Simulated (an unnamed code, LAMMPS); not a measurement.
# Ionic liquid ethylammonium Br- with Li salt at 300 K (174 atoms): cost and accuracy of settings, part 4 of 4

Aim: see how far forces, energy, pressure and gap of ionic liquid ethylammonium Br- with Li salt at 300 K (174 atoms) move when the settings change, and what each change costs. A setting counts as converged where the r.m.s. difference of forces stays under 1 % of the r.m.s. force.

unnamed code; Kohn-Sham DFT, PBE+D4, PAW (set soft_2), plane waves.

The cell: 28 C, 14 N, 112 H, 17 Br and 3 Li. The network of contacts between molecules at the start is that of the classical potential that made the cell. The density was typed from a rule of thumb and may lie off the real one at this temperature. Only the Γ point is sampled, in a cell whose shortest periodic width is 13 Å.

So far. Step 11 (Functional PBE0+D4): Forces differ from the reference by 162 meV/Å r.m.s., 20 % of their size; the pressure by -1.5 GPa and the gap by +1.9 eV. It took 2 min and 15 cycles; the reference's time can't be set against it, since the two runs asked for unlike analyses. The program warns that the dispersion model switches parameters near this geometry, so part of the change in forces and pressure may be an artefact.

### 14. What the reference run shows

The comparisons rest on this run, so its electronic structure is set out here.

Length of the force by element:

| element | coordination | atoms | mean length of the force (eV/Å) | spread | least | most |
| --- | --- | --- | --- | --- | --- | --- |
| Br | all | 17 | 0.262 | 0.075 | 0.0886 | 0.348 |
| C | all | 28 | 1.87 | 0.799 | 0.395 | 3.80 |
| H | all | 112 | 1.04 | 0.687 | 0.108 | 4.98 |
| Li | all | 3 | 0.410 | 0.0682 | 0.341 | 0.503 |
| N | all | 14 | 1.99 | 0.924 | 0.350 | 3.71 |

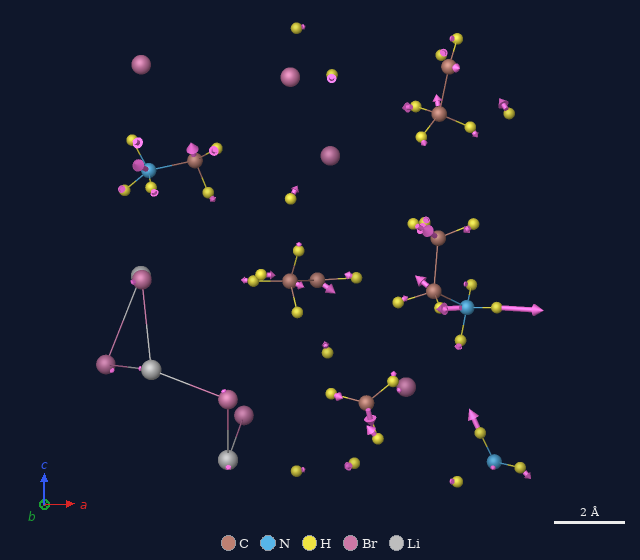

Forces as arrows; the longest in the cell is 4.98 eV/Å. Drawn is a slice 4 Å thick, seen along the normal of the ac plane. Bonds to atoms that aren't drawn are left out.

Löwdin charges by element (they lack the spilled electrons, 0.029 e an atom on average):

| element | coordination | atoms | mean charge (e) | spread | least | most |
| --- | --- | --- | --- | --- | --- | --- |
| Br | all | 17 | -0.682 | 0.0361 | -0.764 | -0.626 |
| C | all | 28 | -0.303 | 0.155 | -0.487 | -0.137 |
| H | all | 112 | 0.249 | 0.0668 | 0.163 | 0.366 |
| Li | all | 3 | 0.631 | 0.0096 | 0.619 | 0.642 |
| N | all | 14 | -0.338 | 0.0104 | -0.357 | -0.319 |

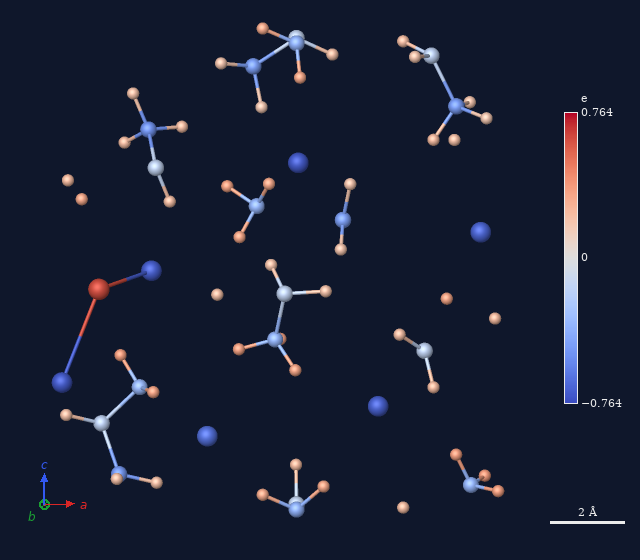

Atoms coloured by Löwdin charge. Drawn is a slice 4 Å thick, seen along the normal of the ac plane. Bonds to atoms that aren't drawn are left out.

States in the cell by windows of 1 eV, zero at the Fermi level; the larger projections on atomic orbitals stand beside the total:

| from (eV) | to (eV) | total | H s | C p | Br p | N p | C s | Br s |
| --- | --- | --- | --- | --- | --- | --- | --- | --- |
| -18 | -15 | 0.0 | 0.0 | 0.0 | 0.0 | 0.0 | 0.0 | 0.0 |
| -15 | -14 | 19.1 | 5.0 | 1.3 | 0.0 | 2.0 | 9.7 | 0.0 |
| -14 | -13 | 13.2 | 2.5 | 0.6 | 0.0 | 1.0 | 4.5 | 4.0 |
| -13 | -12 | 28.5 | 0.7 | 0.1 | 0.0 | 0.2 | 0.1 | 26.9 |
| -12 | -11 | 11.6 | 3.1 | 1.6 | 0.0 | 2.0 | 3.2 | 1.3 |
| -11 | -10 | 19.7 | 5.7 | 2.9 | 0.0 | 4.5 | 5.9 | 0.2 |
| -10 | -9 | 21.1 | 5.4 | 2.8 | 0.1 | 12.0 | 0.3 | 0.2 |
| -9 | -8 | 30.8 | 7.8 | 4.1 | 0.1 | 17.4 | 0.5 | 0.3 |
| -8 | -7 | 19.0 | 4.2 | 7.1 | 0.1 | 6.6 | 0.7 | 0.1 |
| -7 | -6 | 23.9 | 6.5 | 11.4 | 0.1 | 5.0 | 0.4 | 0.0 |
| -6 | -5 | 17.3 | 5.6 | 9.6 | 0.1 | 1.7 | 0.0 | 0.0 |
| -5 | -4 | 48.0 | 14.9 | 29.0 | 0.4 | 2.7 | 0.2 | 0.0 |
| -4 | -3 | 33.8 | 13.7 | 18.6 | 0.4 | 0.7 | 0.1 | 0.0 |
| -3 | -2 | 0.1 | 0.0 | 0.1 | 0.0 | 0.0 | 0.0 | 0.0 |
| -2 | -1 | 36.7 | 0.7 | 0.4 | 33.8 | 0.6 | 0.1 | 0.1 |
| -1 | 0 | 63.8 | 0.7 | 0.5 | 61.1 | 0.7 | 0.1 | 0.0 |
| 0 | 1 | 1.5 | 0.0 | 0.0 | 1.4 | 0.0 | 0.0 | 0.0 |
| 1 | 3 | 0.0 | 0.0 | 0.0 | 0.0 | 0.0 | 0.0 | 0.0 |
| 3 | 4 | 2.0 | 0.9 | 0.2 | 0.0 | 0.0 | 0.2 | 0.1 |
| 4 | 5 | 16.6 | 6.9 | 1.4 | 0.4 | 0.4 | 1.4 | 0.2 |

The curve was stored every 0.10 eV, coarse against its broadening of 0.08 eV, so these counts are rough.

With fixed occupations the program's Fermi level is the highest filled level; weight inside the gap is the broadening of levels at its edges.

Between -26 and -18 eV lie 28 more states.

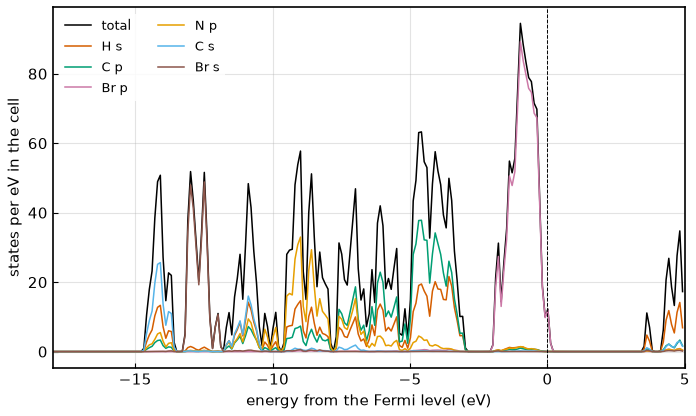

Total and projected density of states, with the broadening of the input.

The levels nearest the highest filled one (over half full), pooled over k-points and spins:

| level less the highest filled one (eV) | occupation |
| --- | --- |
| -0.365 | 2 |
| -0.347 | 2 |
| -0.315 | 2 |
| -0.28 | 2 |
| -0.174 | 2 |
| 0 | 2 |
| 3.65 | 0 |
| 4.29 | 0 |
| 4.39 | 0 |
| 4.43 | 0 |
| 4.55 | 0 |
| 4.70 | 0 |

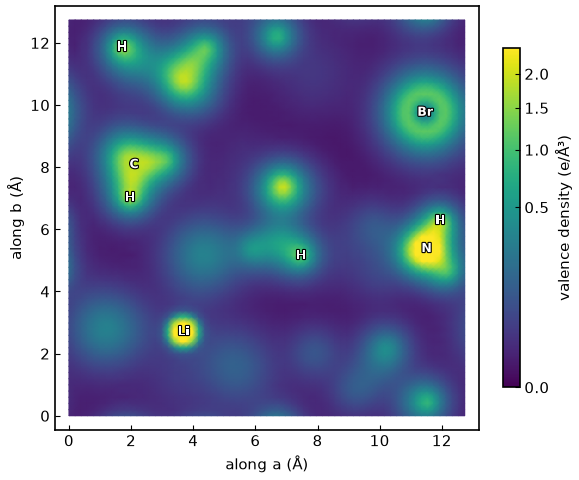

Valence density in the ab plane at fractional z = 0.054, with atoms of N and H and C and Br and Li within 0.2 Å of it. It is the smooth field of the valence electrons, not physical close to the nuclei. The colour scale is stretched toward low values.

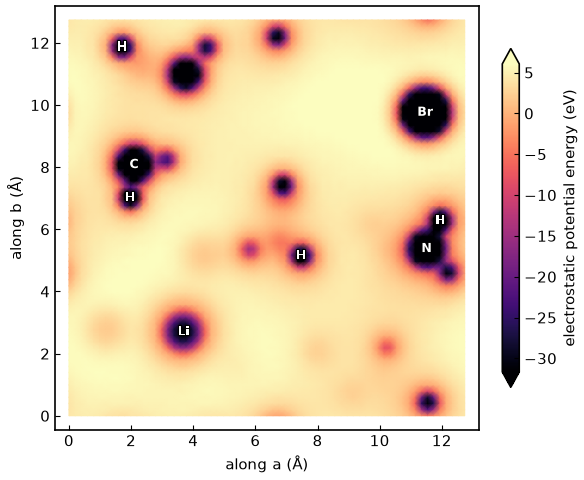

Electrostatic potential energy in the ab plane at fractional z = 0.054, with atoms of N and H and C and Br and Li within 0.2 Å of it. With pseudopotentials it is smooth inside the atoms' cores, unlike the true potential.

Mean Löwdin charges: Br -0.68, C -0.30, H +0.25, Li +0.63, N -0.34 e (they miss 1.2 % of the electrons, so they add up to more than the cell's charge). The largest share in the top eV of filled states is Br p (97 % of the projected weight), and in the lowest eV of empty states H s (55 % of the projected weight).

### 15. Distances and neighbours

Bonds and neighbours are counted at the geometry of the runs.

Density 1.63 g/cm³, 11.87 Å³ an atom.

g(r), total and by pair (bins of 0.2 Å):

| r (Å) | total | H-H | H-C | H-Br | H-N | H-Li | C-C |
| --- | --- | --- | --- | --- | --- | --- | --- |
| 0.90 | 0.23 | 0.00 | 0.00 | 0.00 | 2.27 | 0.00 | 0.00 |
| 1.10 | 5.08 | 0.00 | 15.30 | 0.00 | 18.45 | 0.00 | 0.00 |
| 1.30 | 0.00 | 0.00 | 0.00 | 0.00 | 0.00 | 0.00 | 0.00 |
| 1.50 | 0.90 | 0.54 | 0.00 | 0.00 | 0.00 | 0.00 | 12.76 |
| 1.70 | 1.22 | 2.94 | 0.00 | 0.00 | 0.00 | 0.00 | 0.00 |
| 1.90 | 0.48 | 0.96 | 0.27 | 0.00 | 0.27 | 0.00 | 0.00 |
| 2.10 | 1.47 | 0.29 | 4.95 | 0.00 | 3.13 | 0.00 | 0.00 |
| 2.30 | 0.92 | 1.35 | 1.25 | 0.48 | 0.00 | 0.00 | 0.00 |
| 2.50 | 1.08 | 1.62 | 0.21 | 1.38 | 0.59 | 0.00 | 0.00 |
| 2.70 | 0.84 | 1.14 | 0.55 | 0.61 | 1.39 | 0.34 | 0.00 |
| 2.90 | 0.71 | 0.90 | 0.81 | 0.77 | 0.49 | 0.28 | 0.00 |
| 3.10 | 0.76 | 1.00 | 0.69 | 1.44 | 0.11 | 0.51 | 0.00 |
| 3.30 | 0.93 | 0.77 | 0.94 | 1.62 | 0.90 | 0.66 | 0.38 |
| 3.50 | 0.92 | 0.83 | 0.69 | 1.65 | 0.81 | 1.00 | 0.35 |
| 3.70 | 0.94 | 1.08 | 0.63 | 1.19 | 0.57 | 0.54 | 0.77 |
| 3.90 | 0.91 | 0.82 | 0.72 | 1.45 | 0.51 | 0.64 | 1.79 |
| 4.10 | 0.95 | 0.86 | 0.84 | 1.18 | 0.95 | 0.72 | 0.88 |
| 4.30 | 1.03 | 0.96 | 0.99 | 0.96 | 0.93 | 1.31 | 0.79 |
| 4.50 | 0.95 | 0.82 | 0.94 | 0.92 | 1.01 | 1.07 | 1.03 |
| 4.70 | 0.99 | 0.90 | 1.11 | 0.94 | 1.04 | 1.01 | 0.86 |
| 4.90 | 1.02 | 0.97 | 0.98 | 1.21 | 1.05 | 1.12 | 1.38 |
| 5.10 | 1.01 | 1.02 | 0.86 | 1.06 | 1.01 | 1.13 | 1.12 |
| 5.30 | 1.00 | 1.02 | 1.00 | 0.77 | 1.11 | 1.82 | 1.12 |
| 5.50 | 1.06 | 1.06 | 1.13 | 0.86 | 1.11 | 1.28 | 1.46 |
| 5.70 | 1.01 | 1.01 | 1.02 | 0.93 | 1.21 | 1.21 | 0.39 |
| 5.90 | 1.04 | 1.10 | 1.02 | 0.93 | 1.10 | 1.13 | 0.85 |
| 6.10 | 1.06 | 1.04 | 1.09 | 1.00 | 1.17 | 1.05 | 1.30 |
| 6.30 | 1.02 | 1.08 | 0.97 | 0.90 | 1.17 | 1.11 | 0.74 |

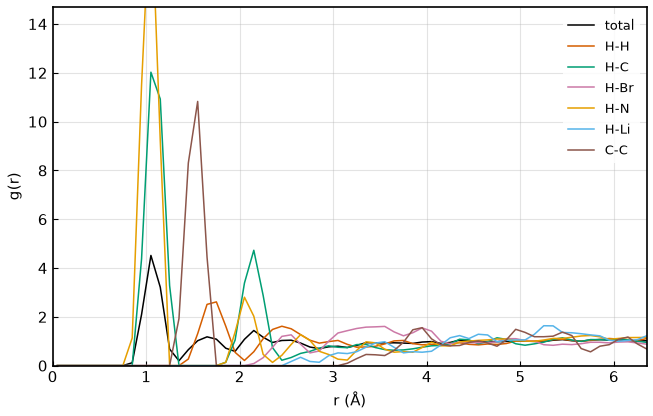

Pair distribution functions, lightly smoothed, with peaks cut at 14.

The surroundings of Li174, one of the 3 Li atoms, nearest first, numbered as they follow in the input and with coordinates relative to it.

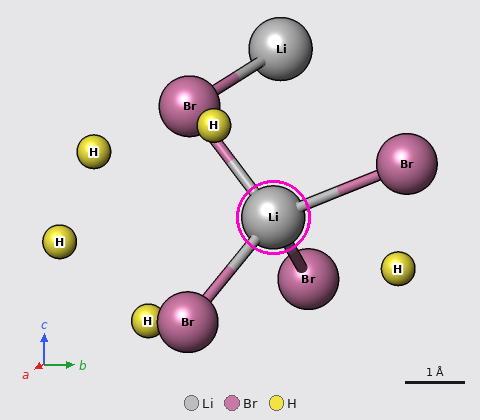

The atoms of the table, within 3.7 Å (arrows a, b, c point along x, y, z); some may hide others; the central atom is ringed.

| atom | x | y | z | distance (Å) | Löwdin charge (e) | Fx | Fy | Fz (eV/Å) |
| --- | --- | --- | --- | --- | --- | --- | --- | --- |
| Li174 | 0.00 | 0.00 | 0.00 | 0.00 | 0.63 | 0.03 | 0.26 | -0.28 |
| Br163 | -0.11 | -1.49 | 1.87 | 2.39 | -0.66 | -0.14 | -0.13 | 0.27 |
| Br170 | 1.71 | -1.14 | -1.64 | 2.63 | -0.65 | -0.24 | 0.12 | 0.07 |
| Br162 | 0.63 | 2.48 | 1.06 | 2.77 | -0.63 | -0.26 | -0.12 | -0.06 |
| Br155 | -2.49 | 0.09 | -1.36 | 2.84 | -0.65 | -0.10 | 0.19 | 0.18 |
| H119 | -0.43 | -2.28 | -1.90 | 3.00 | 0.31 | -0.73 | -0.50 | 0.61 |
| H76 | 2.15 | 2.65 | -0.56 | 3.46 | 0.30 | 0.40 | 0.11 | 0.08 |
| Li172 | -2.23 | -0.34 | 2.64 | 3.47 | 0.64 | -0.33 | 0.06 | 0.04 |
| H103 | 2.94 | -0.42 | 1.93 | 3.54 | 0.19 | 0.74 | -0.73 | -0.26 |
| H109 | 2.03 | -2.71 | 1.31 | 3.63 | 0.34 | -2.20 | 0.93 | 0.13 |
| H115 | 0.75 | -3.59 | -0.42 | 3.69 | 0.18 | -0.32 | 0.16 | 0.06 |

### 16. Results

```json
{
 "free energy per atom": "-357.3059 eV/atom",
 "pressure": "0.4755 GPa",
 "r.m.s. force component": "0.8294 eV/Å",
 "gap (highest filled to lowest empty level)": "3.646 eV",
 "wall time of the 10 DFT runs": "5.1 min"
}
```

In words: Tightening the reference moves its forces by 0.70 % with a cutoff of 600 eV, within the tolerance. No finished run tests a denser k-mesh on its own, so convergence there is open. Of the other numerical variants, support functions low (0.86 %) stays within 1 % of the reference; cutoff 250 eV (22 %) lies over 1 %. Functional RPBE+D4 (9.2 %) and functional PBE0+D4 (20 %) is in doubt, since the dispersion model switches parameters near this geometry. Among the changes of functional, dispersion, potentials or spin set against this reference that can be judged, dispersion D3(BJ)+ATM moves the forces most, by 12 meV/Å r.m.s. (1.4 %). Left aside here: functional RPBE+D4 (76 meV/Å), functional PBE0+D4 (162 meV/Å) and hamiltonian.dispersion = "d3bj" (12 meV/Å). At 174 atoms the run with support functions low takes roughly 4.0 times the time of plane waves (whose run also made extra analyses, so the like-for-like ratio is larger), in 11 SCF cycles against 9. Differences between support functions and plane waves include what basis error the plane-wave run still has.

Between filled and empty levels lie 3.65 eV (at Γ alone); a semilocal functional tends to put such gaps too low. In a disordered cell it changes from sample to sample and from frame to frame.

**Limits.** In the spin-polarised runs the search for a state of lower energy was switched off. The force components of 0.83 eV/Å r.m.s. come partly from thermal motion and partly from the difference between the classical potential and DFT, above all in bond lengths inside molecules. The program warns that the dispersion model switches its C6 values near this geometry, which can put artefacts into forces and pressure. The pressure of a single frame lacks the kinetic term. Charged cells carry a uniform neutralising background, with no correction for images.

Measured cost of this study's runs, whether or not they are used above (Li3H112C28Br17N14, 174 atoms), on shared hosts:

| program | run | level | charge | k-mesh | cutoff | hardware | runs | wall time |
| --- | --- | --- | --- | --- | --- | --- | --- | --- |
| unnamed code | SCF and DOS | PBE+D4 | 0 | 1×1×1 | 420 eV | 8 threads of AMD EPYC 9R14 (Zen 4) | 1 | 12 s |
| unnamed code | SCF and DOS | RPBE+D4 | 0 | 1×1×1 | 420 eV | 8 threads of AMD EPYC 9R14 (Zen 4) | 1 | 12 s |
| unnamed code | SCF and DOS | PBE+D4, low-accuracy support functions | 0 | 1×1×1 | 420 eV | 8 threads of AMD EPYC 9R14 (Zen 4) | 1 | 50 s |
| unnamed code | SCF and DOS | PBE+D4 | 0 | 1×1×1 | 600 eV | 8 threads of AMD EPYC 9R14 (Zen 4) | 1 | 19 s |
| unnamed code | SCF and DOS | PBE+D4, spin-polarised | -1 | 1×1×1 | 420 eV | 8 threads of AMD EPYC 9R14 (Zen 4) | 1 | 16 s |
| unnamed code | SCF and DOS (altered settings) | PBE+D4 | 0 | 1×1×1 | 250 eV | 8 threads of AMD EPYC 9R14 (Zen 4) | 1 | 8 s |
| unnamed code | SCF and DOS | PBE+D4 | 0 | 1×1×1 | 1240 eV | 8 threads of AMD EPYC 9R14 (Zen 4) | 1 | 44 s |
| unnamed code | SCF and DOS | PBE+D3(BJ) | 0 | 1×1×1 | 420 eV | 8 threads of AMD EPYC 9R14 (Zen 4) | 2 | 11 to 12 s each |
| unnamed code | SCF and DOS | PBE0+D4 | 0 | 1×1×1 | 420 eV | 8 threads of AMD EPYC 9R14 (Zen 4) | 1 | 2 min |

[Logs are printed without paths, hosts, clocks, repeated set-up lines and the standing remarks that a program may print on its own settings, such as how far it seeks lower states.]

[Hosts, paths, dates, database ids (printed as entryN), source tags and the programs' standing remarks are cut or masked in the printed files.]
